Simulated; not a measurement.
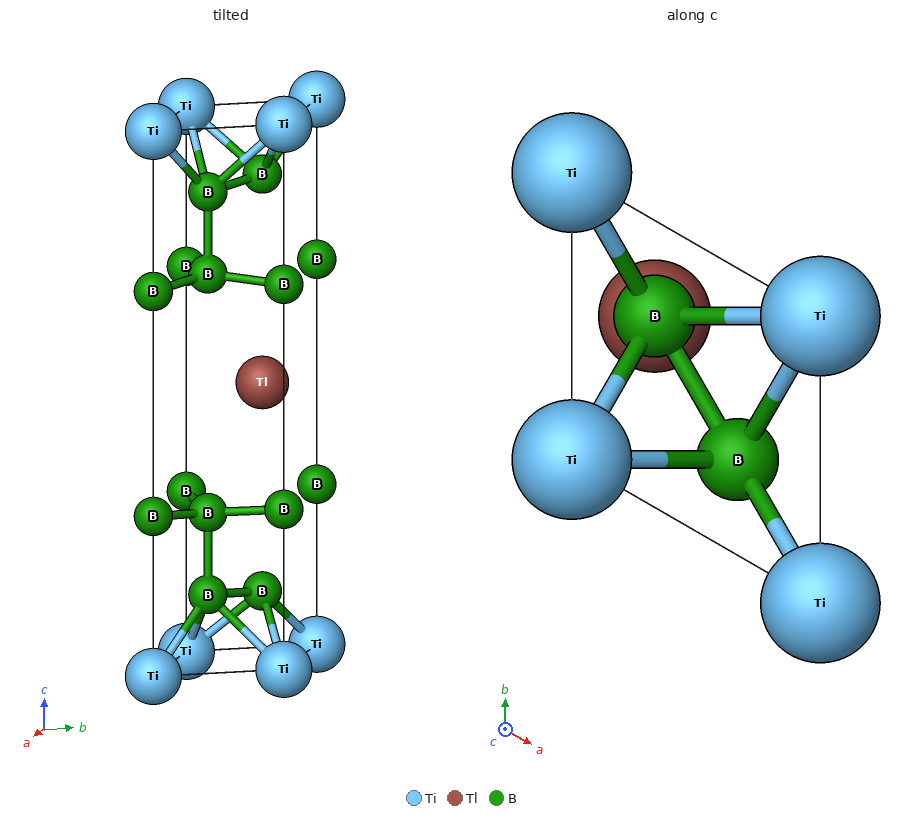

Structure drawing (ball-and-stick), viewed slightly off an axis and along the c axis. The wireframe shows the conventional unit cell. Cell: a = 3.02 Å, b = 3.02 Å, c = 12.36 Å, α = 90.00°, β = 90.00°, γ = 120.00°.

Starting structure: a structure type filled with these elements by a generator (whether the compound takes this form wasn't checked). Earlier steps of the study, as a rule a relaxation of our own, may have changed the cell and positions, so they can lie some per cent off the listed ones. It was run through an electronic-structure code as a DFT input.

**Caption:**

The structure is one of TiTlB8. Space group P-6m2 (No. 187), lattice primitive hexagonal. With Z = 1, the cell contains 1 Ti, 1 Tl, 8 B. Counting contacts within bonding distance, the coordination numbers are Ti 12, Tl 6 and B 3 to 7 (mean 5.0). Not all metal-metal contacts are counted.

Method used: DFT PBE+D3(BJ), scalar-relativistic, plane waves, PAW. It ran with a kinetic-energy cutoff of 420 eV, k-point mesh 12×12×4, Gaussian smearing of 0.1 eV, no spin polarisation.

**What is the band gap, if any?**

A metal: bands cross the Fermi level.

**What Bader charges do the atoms carry?**

Ti +1.47 e; Tl +0.34 e; B -0.45 to -0.06 e.

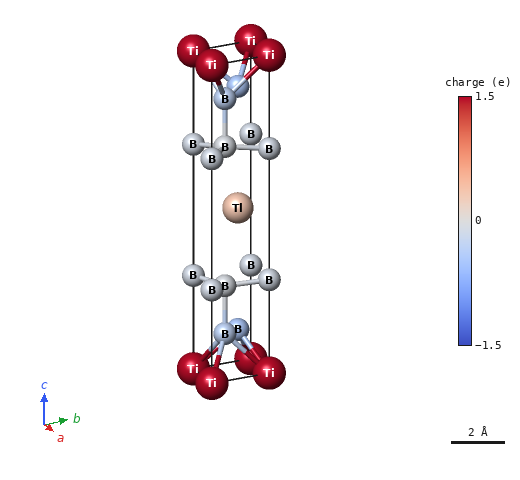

The atoms coloured by those charges. The run's cell of 10 atoms is drawn.

**Does the calculation find this structure at rest?**

Yes. All forces vanish to within 0.01 eV/Å. The pressure is 0.0 GPa, close to zero.

Run time: the PBE+D3(BJ) single point behind this (10 atoms in its input) took 5.8 min of wall time on one thread of Arm Neoverse N1, with a peak memory of 0.63 GiB. Launch command: `dft run input.yaml --threads 1 --pin off --max-ram 2560MiB --backend cpu --events-out ev --progress --plain --runs-dir out`. The host was shared, and the program was a development build.
